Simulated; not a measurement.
# Hg3Se2S: relaxing cell and atoms

Aim: for Hg3Se2S, 3 runs in a chain (relaxing cell and atoms).

Computed with an electronic-structure code (DFT LDA, scalar-relativistic, plane waves, PAW, unless a step's input says otherwise).

**1. The structure to begin with**

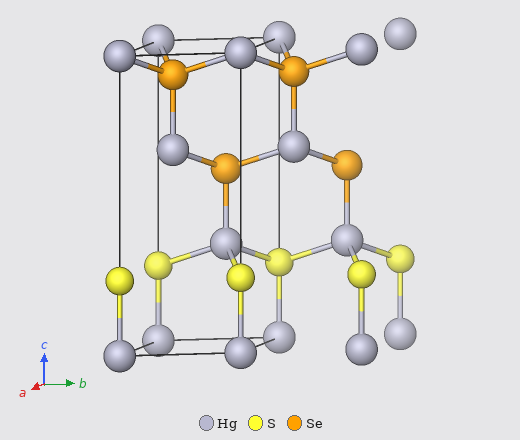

The starting structure, seen slightly off an axis (mercury light grey, sulfur yellow, selenium orange). 1×2×1 cells are drawn. Atoms on the faces are drawn again on the opposite ones.

Coordinates:

```xyz
6
Lattice="4.2639 0.0000 0.0000 -2.1319 3.6926 0.0000 0.0000 0.0000 10.4443" Properties=species:S:1:pos:R:3 pbc="T T T"
Hg    0.0000    0.0000    0.0000
Hg    0.0000    2.4617    3.4814
Hg    2.1319    1.2309    6.9628
S     0.0000    0.0000    2.6111
Se    0.0000    2.4617    6.0925
Se    2.1319    1.2309    9.5739
```

**2. Relaxing cell and atoms: Hg3Se2S, no spin**

Contents of input.yaml:

```yaml
crystal:
  lattice:
    - [4.2638538906, 0.0, 0.0]
    - [-2.1319269453, 3.6926057872, 0.0]
    - [0.0, 0.0, 10.4442663696]
  atoms:
    - { symbol: Hg, position: [0.0, 0.0, 0.0] }
    - { symbol: Hg, position: [0.3333333333, 0.6666666667, 0.3333333333] }
    - { symbol: Hg, position: [0.6666666667, 0.3333333333, 0.6666666667] }
    - { symbol: S, position: [0.0, 0.0, 0.25] }
    - { symbol: Se, position: [0.3333333333, 0.6666666667, 0.5833333333] }
    - { symbol: Se, position: [0.6666666667, 0.3333333333, 0.9166666667] }
scf:
  occupations: { method: gaussian, width: 0.03 }
output:
  forces: true
  stress: true
  eigenvalues: true
kpoints:
  mp_grid: { grid: [9, 9, 4] }
hamiltonian:
  xc: lda
relax:
  f_tol: 0.005
  max_steps: 60
  cell: { stress_tol: 0.03 }
```

Launch:

```
dft run input.yaml --threads 8 --pin off --max-ram 16384MiB --backend cpu --events-out ev --progress --plain --runs-dir out
```

Output:

```text
Warning: RAYON_NUM_THREADS=8 ignored (pool sized by the plan → 8); use --threads N
Engine: dft, x86_64-unknown-linux-gnu
Pseudopotentials: kind: paw
Pseudopotential: Hg, paw, valence charge 20, recommended cutoff 420 eV (normal), Hg.paw
Pseudopotential: S, paw, valence charge 6, recommended cutoff 420 eV (normal), S.paw
Pseudopotential: Se, paw, valence charge 16, recommended cutoff 420 eV (normal), Se.paw
Functional definition: SPW92
  exchange = slater_x
  correlation = pw_c
Crystal: 6 atoms, lattice volume = 164.442 Å³
Basis set: ecut = 420 eV, 3197 PW (Γ)
Bands: 59, of which v1, the nominal top of the filled ones, is band 49 counted from 1 (48 counted from 0)
Symmetry: 6 space group operations
Space group: P3m1 (ITA 156), of the structure as read, at distance tolerance 5.5e-5 Å
k-points: 43 of 324 (time reversal used)
Non-local potential: Hg, projectors of the file, l = 0: 3, l = 1: 2, l = 2: 2, l = 3: 1
Non-local potential: S, projectors of the file, l = 0: 2, l = 1: 2, l = 2: 2
Non-local potential: Se, projectors of the file, l = 0: 2, l = 1: 2, l = 2: 3, l = 3: 1
PAW form: soft (Blöchl's): semilocal exchange-correlation on the pseudo side does not see the compensation charge
PAW frozen core: Hg, regenerated for the run's functional, and the local potential with it (the file was generated under x = pbe(κ = 0.804, μ = 0.2195149727645171), c = pbe(β = 0.06672455060314922))
PAW frozen core: S, regenerated for the run's functional, and the local potential with it (the file was generated under x = pbe(κ = 0.804, μ = 0.2195149727645171), c = pbe(β = 0.06672455060314922))
PAW frozen core: Se, regenerated for the run's functional, and the local potential with it (the file was generated under x = pbe(κ = 0.804, μ = 0.2195149727645171), c = pbe(β = 0.06672455060314922))
PAW one-centre angular grid: Hg, 590 points (default); XC on 64 Gauss nodes
PAW one-centre angular grid: S, 110 points (default); XC on 64 Gauss nodes
PAW one-centre angular grid: Se, 590 points (default); XC on 64 Gauss nodes
Initial density: superposition of atomic densities (neutral atoms: chi_scale 0, normalization atom), corrected by the library's trained network
Initial wavefunctions: pseudopotential atomic-orbital guess
Functional: x = slater, c = lda
SCF iter   1: F=—  HF=-52204.333114 eV  |F-HF|=—  |Δ(HF+E_count)|=         —  Δρ=5.61e-3  dr2=5.64e-2  ethr=1.77e-3  ⟨swp⟩=6.1  Hψ=8899  notcnv=0  defer=7
preconditioner: auto → Resta (q_TF=auto, 2.503 Å⁻¹)  ε∞=5.0  [insulator: Δε(μ)=0.283 eV  Ē_g=10.644 eV  σ=0.030 eV  W_gap=0.56  n_scr=50 (ndim 8)  ℏωp=21.3 eV  f_vac=0.178  D(μ)=0.29/eV (n_scr^D=0)  ε∞_Penn≈5.0]
SCF iter   2: F=—  HF=-52204.322022 eV  |F-HF|=—  |Δ(HF+E_count)|=   1.11e-2  Δρ=2.90e-3  dr2=1.32e-2  ethr=5.75e-5  ⟨swp⟩=2.5  Hψ=3958  notcnv=0  defer=204
SCF iter   3: F=—  HF=-52204.318941 eV  |F-HF|=—  |Δ(HF+E_count)|=   3.08e-3  Δρ=7.12e-4  dr2=1.07e-3  ethr=1.34e-5  ⟨swp⟩=2.0  Hψ=2676  notcnv=0  defer=204
SCF iter   4: F=—  HF=-52204.318903 eV  |F-HF|=—  |Δ(HF+E_count)|=   3.83e-5  Δρ=2.00e-4  dr2=9.35e-5  ethr=1.09e-6  ⟨swp⟩=2.0  Hψ=2772  notcnv=0  defer=204
SCF iter   5: F=—  HF=-52204.318968 eV  |F-HF|=—  |Δ(HF+E_count)|=   6.53e-5  Δρ=8.41e-5  dr2=1.51e-5  ethr=9.54e-8  ⟨swp⟩=2.0  Hψ=3925  notcnv=0  defer=204
SCF iter   6: F=—  HF=-52204.318969 eV  |F-HF|=—  |Δ(HF+E_count)|=   3.07e-7  Δρ=2.38e-5  dr2=1.45e-6  ethr=1.54e-8  ⟨swp⟩=2.0  Hψ=3925  notcnv=0  defer=204
SCF iter   7: F=—  HF=-52204.318969 eV  |F-HF|=—  |Δ(HF+E_count)|=   2.16e-7  Δρ=8.00e-6  dr2=1.30e-7  ethr=1.48e-9  ⟨swp⟩=2.0  Hψ=3925  notcnv=0  defer=204
SCF iter   8: F=-52204.318969 eV  HF=-52204.318969 eV  |F-HF|=4.35e-9  |Δ(HF+E_count)|=   4.63e-8  Δρ=2.14e-6  dr2=6.09e-9  ethr=1.02e-10  ⟨swp⟩=9.2  Hψ=10238  notcnv=0
SCF 1 converged in 8 iterations: F = -52204.318969 eV  dr2 = 6.09e-9
relax step   1: F+E_penalty+E_count = -52204.31896877 eV  Δ(F+E_penalty+E_count) = +0.000e0 eV  max|allowed force component| = 4.477e-1 eV/Å  Δτ_max = 0.0000 Å  P = -1.256 GPa  Ω = 164.442 Å³  (8 SCF iters, dr2 threshold 1.00e-7 eV, accepted)
Crystal: 6 atoms, lattice volume = 159.385 Å³
Basis set: ecut = 420 eV, 3125 PW (Γ)
Initial density: handed on by an earlier stage of this run
Initial wavefunctions: those handed on with the density
iter 1 solved again at ethr=1.03e-4 eV; its pass at ethr=3.10e-3 eV (dr2=1.01e-1 eV) is discarded
SCF iter   1: F=—  HF=-52204.400693 eV  |F-HF|=—  |Δ(HF+E_count)|=         —  Δρ=7.31e-3  dr2=1.01e-1  ethr=1.03e-4  ⟨swp⟩=2.3  Hψ=11339  notcnv=0
preconditioner: auto → Resta (q_TF=auto, 2.516 Å⁻¹)  ε∞=5.0  [insulator: Δε(μ)=0.271 eV  Ē_g=10.816 eV  σ=0.030 eV  W_gap=0.50  n_scr=50 (ndim 8)  ℏωp=21.6 eV  f_vac=0.152  D(μ)=0.23/eV (n_scr^D=0)  ε∞_Penn≈5.0]
SCF iter   2: F=—  HF=-52204.380076 eV  |F-HF|=—  |Δ(HF+E_count)|=   2.06e-2  Δρ=3.72e-3  dr2=1.57e-2  ethr=1.03e-4  ⟨swp⟩=2.9  Hψ=3138  notcnv=0
SCF iter   3: F=—  HF=-52204.376008 eV  |F-HF|=—  |Δ(HF+E_count)|=   4.07e-3  Δρ=7.94e-4  dr2=1.35e-3  ethr=1.60e-5  ⟨swp⟩=2.2  Hψ=4354  notcnv=0  defer=4
SCF iter   4: F=—  HF=-52204.375758 eV  |F-HF|=—  |Δ(HF+E_count)|=   2.50e-4  Δρ=2.26e-4  dr2=1.46e-4  ethr=1.38e-6  ⟨swp⟩=2.0  Hψ=4170  notcnv=0  defer=4
SCF iter   5: F=—  HF=-52204.375696 eV  |F-HF|=—  |Δ(HF+E_count)|=   6.20e-5  Δρ=8.64e-5  dr2=2.04e-5  ethr=1.49e-7  ⟨swp⟩=2.0  Hψ=4133  notcnv=0  defer=4
SCF iter   6: F=—  HF=-52204.375693 eV  |F-HF|=—  |Δ(HF+E_count)|=   2.59e-6  Δρ=3.73e-5  dr2=3.40e-6  ethr=2.08e-8  ⟨swp⟩=2.0  Hψ=4095  notcnv=0  defer=4
SCF iter   7: F=-52204.375694 eV  HF=-52204.375694 eV  |F-HF|=9.92e-8  |Δ(HF+E_count)|=   4.27e-7  Δρ=1.14e-5  dr2=3.93e-7  ethr=6.12e-10  ⟨swp⟩=6.7  Hψ=10530  notcnv=0
SCF 2 converged in 7 iterations: F = -52204.375694 eV  dr2 = 3.93e-7
relax step   2: F+E_penalty+E_count = -52204.37569366 eV  Δ(F+E_penalty+E_count) = -5.672e-2 eV  max|allowed force component| = 2.604e-1 eV/Å  Δτ_max = 0.1239 Å  P = +0.360 GPa  Ω = 159.385 Å³  energy of the carried Pulay correction = +8.786e-4 eV  (7 SCF iters, dr2 threshold 6.00e-7 eV, accepted)
Crystal: 6 atoms, lattice volume = 160.260 Å³
iter 1 solved again at ethr=1.07e-5 eV; its pass at ethr=3.10e-3 eV (dr2=1.05e-2 eV) is discarded
SCF iter   1: F=—  HF=-52204.387662 eV  |F-HF|=—  |Δ(HF+E_count)|=         —  Δρ=2.24e-3  dr2=1.06e-2  ethr=1.07e-5  ⟨swp⟩=2.1  Hψ=9910  notcnv=0
preconditioner: auto → Resta (q_TF=auto, 2.514 Å⁻¹)  ε∞=5.0  [insulator: Δε(μ)=0.196 eV  Ē_g=10.789 eV  σ=0.030 eV  W_gap=0.50  n_scr=50 (ndim 8)  ℏωp=21.6 eV  f_vac=0.157  D(μ)=0.24/eV (n_scr^D=0)  ε∞_Penn≈5.0]
SCF iter   2: F=—  HF=-52204.385264 eV  |F-HF|=—  |Δ(HF+E_count)|=   2.40e-3  Δρ=1.06e-3  dr2=1.37e-3  ethr=1.07e-5  ⟨swp⟩=2.0  Hψ=3161  notcnv=0
SCF iter   3: F=—  HF=-52204.384897 eV  |F-HF|=—  |Δ(HF+E_count)|=   3.66e-4  Δρ=2.25e-4  dr2=7.93e-5  ethr=1.40e-6  ⟨swp⟩=2.0  Hψ=4525  notcnv=0
SCF iter   4: F=—  HF=-52204.384932 eV  |F-HF|=—  |Δ(HF+E_count)|=   3.50e-5  Δρ=6.92e-5  dr2=1.04e-5  ethr=8.10e-8  ⟨swp⟩=2.0  Hψ=4129  notcnv=0
SCF iter   5: F=—  HF=-52204.384930 eV  |F-HF|=—  |Δ(HF+E_count)|=   2.11e-6  Δρ=1.91e-5  dr2=1.35e-6  ethr=1.06e-8  ⟨swp⟩=2.0  Hψ=4129  notcnv=0
SCF iter   6: F=-52204.384930 eV  HF=-52204.384930 eV  |F-HF|=1.83e-8  |Δ(HF+E_count)|=   3.45e-7  Δρ=8.99e-6  dr2=2.28e-7  ethr=6.12e-10  ⟨swp⟩=6.0  Hψ=10377  notcnv=0
SCF 3 converged in 6 iterations: F = -52204.384930 eV  dr2 = 2.28e-7
relax step   3: F+E_penalty+E_count = -52204.38492994 eV  Δ(F+E_penalty+E_count) = -9.236e-3 eV  max|allowed force component| = 3.528e-2 eV/Å  Δτ_max = 0.0361 Å  P = +0.022 GPa  Ω = 160.260 Å³  energy of the carried Pulay correction = +7.245e-4 eV  (6 SCF iters, dr2 threshold 6.00e-7 eV, accepted)
[... 10 lines left out ...]
relax step   4: F+E_penalty+E_count = -52204.38505338 eV  Δ(F+E_penalty+E_count) = -1.234e-4 eV  max|allowed force component| = 1.030e-2 eV/Å  Δτ_max = 0.0057 Å  P = -0.038 GPa  Ω = 160.409 Å³  energy of the carried Pulay correction = +6.984e-4 eV  (5 SCF iters, dr2 threshold 7.78e-8 eV, accepted)
[... 9 lines left out ...]
relax step   5: F+E_penalty+E_count = -52204.38510160 eV  Δ(F+E_penalty+E_count) = -4.822e-5 eV  max|allowed force component| = 2.266e-3 eV/Å  Δτ_max = 0.0015 Å  P = -0.000 GPa  Ω = 160.316 Å³  energy of the carried Pulay correction = +7.148e-4 eV  (5 SCF iters, dr2 threshold 1.53e-8 eV, accepted)
Initial wavefunctions: pseudopotential atomic-orbital guess (no wavefunctions were taken with the density)
iter 1 solved again at ethr=1.59e-7 eV; its pass at ethr=3.10e-3 eV (dr2=1.56e-4 eV) is discarded
SCF iter   1: F=—  HF=-52204.384340 eV  |F-HF|=—  |Δ(HF+E_count)|=         —  Δρ=4.17e-5  dr2=4.47e-7  ethr=1.59e-7  ⟨swp⟩=3.0  Hψ=15552  notcnv=0
preconditioner: auto → Resta (q_TF=auto, 2.513 Å⁻¹)  ε∞=5.0  [insulator: Δε(μ)=0.211 eV  Ē_g=10.786 eV  σ=0.030 eV  W_gap=0.50  n_scr=50 (ndim 8)  ℏωp=21.6 eV  f_vac=0.156  D(μ)=0.24/eV (n_scr^D=0)  ε∞_Penn≈5.0]
SCF iter   2: F=—  HF=-52204.384354 eV  |F-HF|=—  |Δ(HF+E_count)|=   1.43e-5  Δρ=2.07e-5  dr2=1.08e-7  ethr=4.56e-10  ⟨swp⟩=2.0  Hψ=4371  notcnv=0
SCF iter   3: F=—  HF=-52204.384354 eV  |F-HF|=—  |Δ(HF+E_count)|=   1.27e-8  Δρ=5.13e-6  dr2=8.86e-9  ethr=1.10e-10  ⟨swp⟩=3.0  Hψ=4663  notcnv=0
SCF iter   4: F=—  HF=-52204.384354 eV  |F-HF|=—  |Δ(HF+E_count)|=  1.38e-10  Δρ=4.91e-7  dr2=4.48e-10  ethr=9.04e-12  ⟨swp⟩=2.3  Hψ=3987  notcnv=0
SCF iter   5: F=—  HF=-52204.384354 eV  |F-HF|=—  |Δ(HF+E_count)|=  1.24e-10  Δρ=1.75e-7  dr2=5.11e-11  ethr=1.00e-12  ⟨swp⟩=2.0  Hψ=4081  notcnv=0
SCF iter   6: F=-52204.384354 eV  HF=-52204.384354 eV  |F-HF|=0.00e0  |Δ(HF+E_count)|=  1.46e-11  Δρ=3.35e-8  dr2=3.88e-12  ethr=1.00e-12  ⟨swp⟩=5.0  Hψ=10058  notcnv=0
SCF 6 converged in 6 iterations: F = -52204.384354 eV  dr2 = 3.88e-12
relax step   6: F+E_penalty+E_count = -52204.38435400 eV  Δ(F+E_penalty+E_count) = +7.476e-4 eV  max|allowed force component| = 2.264e-3 eV/Å  Δτ_max = 0.0000 Å  P = +0.001 GPa  Ω = 160.316 Å³  stress off target by 7.28e-3 GPa  SCF on the basis re-selected at this cell (its energy is not comparable with the rows above)  (6 SCF iters)
basis re-selected at this cell: Δ(F+E_penalty+E_count) = +7.476e-4 eV, ΔP = +0.002 GPa vs the last step (what re-selecting the basis moved, of the pressure what is left beyond the Pulay correction that the steps carried, after the strain that the cell walked since its last selection, with what the two solves' SCF thresholds leave and, on support functions, any second-order correction that the steps lacked; it is no measure of the basis error at this ecutwfc). This SCF's stress stands 7.28e-3 GPa from its target on what of the cell is left free (relax.cell.stress_tol is 3.00e-2 GPa) and its largest allowed force component is 2.26e-3 eV/Å (relax.f_tol is 5.00e-3 eV/Å): within both
SCF converged after 6 iterations
Free energy (F): -52204.384354 eV
Harris-Foulkes:  -52204.384354 eV  (|F-HF|=0.00e0)
Internal energy: -52204.384247 eV  (E = F + TS)
E sigma→0 (E₀):  -52204.384301 eV
Entropy (-TS):   -0.000107 eV (-0.018 meV/atom)
Fermi energy:    8.666053 eV
--- Per-component energies (eV) ---
  E_band       = -2256.610667
  E_kinetic    = 2156.025153
  E_local      = -15309.643953  (includes V_loc(G=0)·N_el)
  E_nonlocal   = -905.791997
  E_hartree    = 6895.061302
  E_xc         = -958.896045
  E_vxc        = -1068.948830  (∫ρ·V_xc dr)
  E_paw        = -33187.530024  (= ΣΔE_a)
  E_vpaw       = -918.375098  (= ΣTr[D̂ρ^β])
  E_aug_tail   = 0.001380  (compensation charges beyond the density's cutoff)
  E_ewald      = -10899.926262
  E_core_change = 6.316200  (= ΣΔE_core)
  E_smearing   = -0.000107  (= −TS)
  E_closure    = -0.000000  (closes the sum)
  Σ components = -52204.384354   (vs F -52204.384354, Δ=0.00e0)
--- Forces (eV/Å), atoms counted from 1 ---
  atom   1  Hg     0.00000000    -0.00000000     0.00099196
  atom   2  Hg     0.00000000    -0.00000000     0.00170800
  atom   3  Hg     0.00000000    -0.00000000     0.00202300
  atom   4  S      0.00000000     0.00000000    -0.00043886
  atom   5  Se     0.00000000     0.00000000    -0.00226281
  atom   6  Se     0.00000000     0.00000000    -0.00201208
  max |Σ_I F_I| component: 9.20e-6 eV/Å
--- Stress (GPa, compression-positive) ---
        0.005493       0.000000      -0.000000
        0.000000       0.005493       0.000000
       -0.000000       0.000000      -0.007282
  P = ⅓ Tr σ = 0.0012 GPa (0.012 kbar)
--- Band table (eV; the first three rows and the last of 43) ---
  k-point 0: bands = ["-106.0682", "-106.0223", "-106.0218", "-54.3844", "-54.3825", "-54.3825", "-54.3415", "-54.3387", "-54.3387", "-54.3374", "-54.3338", "-54.3338", "-39.0599", "-39.0551", "-39.0551", "-39.0465", "-39.0465", "-39.0327", "-39.0288", "-39.0288", "-39.0217", "-39.0217", "-4.9449", "-4.5982", "-4.4837", "1.3307", "1.3307", "1.3581", "1.5127", "1.5127", "1.5788", "1.5788", "1.7291", "1.7594", "2.1818", "2.1818", "2.2145", "2.2145", "2.2214", "2.2214", "4.3033", "4.4282", "7.6164", "7.6217", "7.6217", "8.0032", "8.0032", "8.5449", "8.6659", "8.6659", "9.6284", "9.9052", "14.1251", "14.1325", "14.1325", "14.3104", "14.5891", "14.7986", "14.7986"]
  k-point 1: bands = ["-106.0682", "-106.0223", "-106.0218", "-54.3844", "-54.3825", "-54.3825", "-54.3415", "-54.3387", "-54.3387", "-54.3374", "-54.3338", "-54.3338", "-39.0599", "-39.0551", "-39.0551", "-39.0465", "-39.0465", "-39.0327", "-39.0288", "-39.0288", "-39.0217", "-39.0217", "-4.9137", "-4.6860", "-4.4270", "1.3382", "1.3382", "1.3658", "1.4997", "1.4997", "1.5213", "1.5821", "1.5821", "2.1202", "2.1776", "2.1776", "2.2044", "2.2044", "2.2387", "2.2387", "3.4862", "5.3306", "7.1478", "7.5641", "7.5641", "8.1190", "8.1190", "8.6024", "8.6024", "8.8774", "9.5926", "9.8686", "13.7445", "14.0234", "14.2303", "14.2303", "14.7271", "14.7271", "14.9654"]
  k-point 2: bands = ["-106.0682", "-106.0223", "-106.0218", "-54.3844", "-54.3825", "-54.3825", "-54.3415", "-54.3387", "-54.3387", "-54.3374", "-54.3338", "-54.3338", "-39.0599", "-39.0551", "-39.0551", "-39.0465", "-39.0465", "-39.0327", "-39.0288", "-39.0288", "-39.0217", "-39.0217", "-4.8525", "-4.7806", "-4.3937", "1.3467", "1.3467", "1.3884", "1.4303", "1.4864", "1.4864", "1.5845", "1.5845", "2.1741", "2.1741", "2.2008", "2.2008", "2.2487", "2.2487", "2.5334", "2.8962", "6.2114", "6.3752", "7.5212", "7.5212", "8.2558", "8.2558", "8.5031", "8.5031", "9.1971", "9.4906", "9.8255", "13.5156", "13.8379", "14.4037", "14.4037", "14.5722", "14.5722", "14.9419"]
  k-point 42: bands = ["-106.0682", "-106.0223", "-106.0218", "-54.3844", "-54.3829", "-54.3828", "-54.3414", "-54.3390", "-54.3390", "-54.3374", "-54.3342", "-54.3341", "-39.0599", "-39.0552", "-39.0551", "-39.0465", "-39.0465", "-39.0327", "-39.0289", "-39.0288", "-39.0218", "-39.0217", "-4.3339", "-4.3056", "-4.1904", "1.6217", "1.6323", "1.6403", "1.6956", "1.7236", "1.7439", "2.0838", "2.1032", "2.1221", "2.1646", "2.1830", "2.1961", "2.6174", "2.6912", "2.7204", "3.2788", "3.3383", "3.3534", "5.5683", "5.8994", "5.9207", "6.5627", "6.7045", "6.7891", "11.6456", "11.7684", "11.8714", "13.5226", "13.6152", "13.8692", "14.4397", "14.7108", "14.8799", "16.6125"]
--- Relaxed structure (5 steps of the walk, 5 accepted, 1 SCFs on fresh bases) ---
  F+E_penalty+E_count = -52204.38435400 eV   max|allowed force component| = 2.264e-3 eV/Å   (the final SCF, on the basis selected at the relaxed cell)
  cell:  # Å, volume = 160.3157 Å³
    - [4.2247089403558435, 0.0, -1.016068394883695e-17]
    - [-2.1123544701779218, 3.6587052659433974, 5.080341974418475e-18]
    - [-2.488849111226381e-17, 1.9581505838919883e-33, 10.371742148315235]
  atoms:
    - { symbol: Hg, position: [4.376131696841258e-18, -3.6393571211775865e-33, 0.009655077823784112] }
    - { symbol: Hg, position: [0.3333333333333332, 0.6666666666666664, 0.32389633212048247] }
    - { symbol: Hg, position: [0.6666666666666665, 0.3333333333333332, 0.6673870031049006] }
    - { symbol: S, position: [9.171037594813318e-19, -1.0732626414682946e-32, 0.2520234098934154] }
    - { symbol: Se, position: [0.3333333333333332, 0.6666666666666664, 0.5776683824806926] }
    - { symbol: Se, position: [0.6666666666666665, 0.3333333333333332, 0.9193697945767243] }
```

Wall time 16 s (8 threads of Intel Xeon 6975P-C (Granite Rapids), shared host); peak memory 0.92 GiB.

Relaxation path:

```
step  E - E(step 1) (eV/cell)  largest force component (eV/Å)  pressure (GPa)  volume (Å³)
   1                   0.0000                          0.4477           -1.26       164.44
   2                  -0.0567                          0.2604            0.36       159.38
   3                  -0.0660                          0.0353            0.02       160.26
   4                  -0.0661                          0.0103           -0.04       160.41
   5                  -0.0661                          0.0023            0.00       160.32
   6                  -0.0654                          0.0023            0.00       160.32
```

Step 1 is the start. Step 6 repeats the geometry before it on a plane-wave basis chosen anew for that cell, so its energy need not be comparable with the rows above.

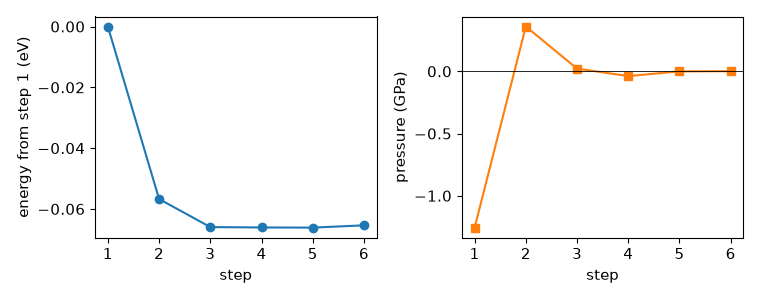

Energy and pressure along the relaxation.

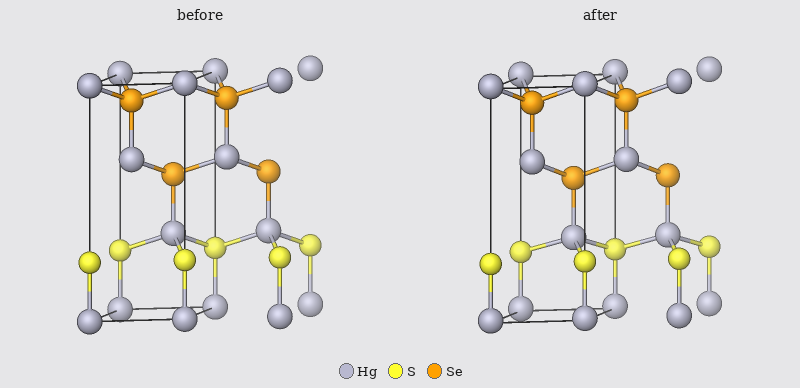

Before and after, at one scale.

|  | before | after | change |
| --- | --- | --- | --- |
| a (Å) | 4.264 | 4.225 | -0.9 % |
| b (Å) | 4.264 | 4.225 | -0.9 % |
| c (Å) | 10.444 | 10.372 | -0.7 % |
| volume (Å³/atom) | 27.41 | 26.72 | -2.5 % |
| shortest distance (Å) | 2.611 | 2.514 | -3.7 % |
| space group (0.01 Å) | P3m1 | P3m1 | same |

The run keeps the 6 symmetry operations of the start, so it could not have lowered the symmetry.

[end of part 1 of 3]
